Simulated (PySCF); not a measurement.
## Single-point calculation, with input and output: CSSe (charge +1)

The run: single-point calculation of CSSe, charge +1, multiplicity 2. Method and program: BHLYP/cc-pVTZ, UKS (PySCF 2.14.0).

The geometry is that of the parent species in another charge or spin state. The geometry comes from this level: PBE0-D4/def2-TZVP.

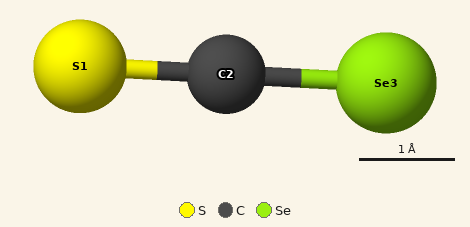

The input geometry (ball-and-stick view, seen at a tilt; atoms are numbered from 1 in the order of the input). Bond lengths as drawn: C–S 1.54 Å and C–Se 1.69 Å.

## The input (run.py)
```python
from pyscf import gto, dft

system = gto.M(
    atom='input.xyz',
    spin=1,
    charge=1,
    max_memory=1860,
    basis='cc-pvtz',
    verbose=3,
)

ks = dft.UKS(system)
ks.xc = 'bhandhlyp'
ks.grids.level = 5
ks.conv_tol = 1e-10
ks.kernel()
if not ks.converged:
    ks = ks.newton().run(ks.mo_coeff, ks.mo_occ)

energy = ks.e_tot
print('Final energy', energy)
```

## File input.xyz
```
3
CSSe
S      1.140390    -0.992250     0.505660
C      0.035180    -0.030610     0.015600
Se    -1.175570     1.022860    -0.521270
```

Run on 1 thread of Arm Neoverse V1, 24 GiB of memory available, shared host.

Command:
```bash
OMP_NUM_THREADS=1 python run.py
```

## The program's output
```
WARN: HOMO -0.287235996211182 >= LUMO -0.287235996211182

converged SCF energy = -2837.52276990011  <S^2> = 0.83158751  2S+1 = 2.079988
Final energy -2837.522769900107
```

## Summary

```csv
quantity,value
outcome,converged
total energy,−2837.522770 hartree
basis functions,107
⟨S²⟩,0.832
wall time,40 s
peak memory,0.57 GiB
```

## Notes

Further notes kept with the run: dipole of an ion depends on the origin. ⟨S²⟩ is 0.83 against 0.75 for a pure state: the solution is spin-contaminated.
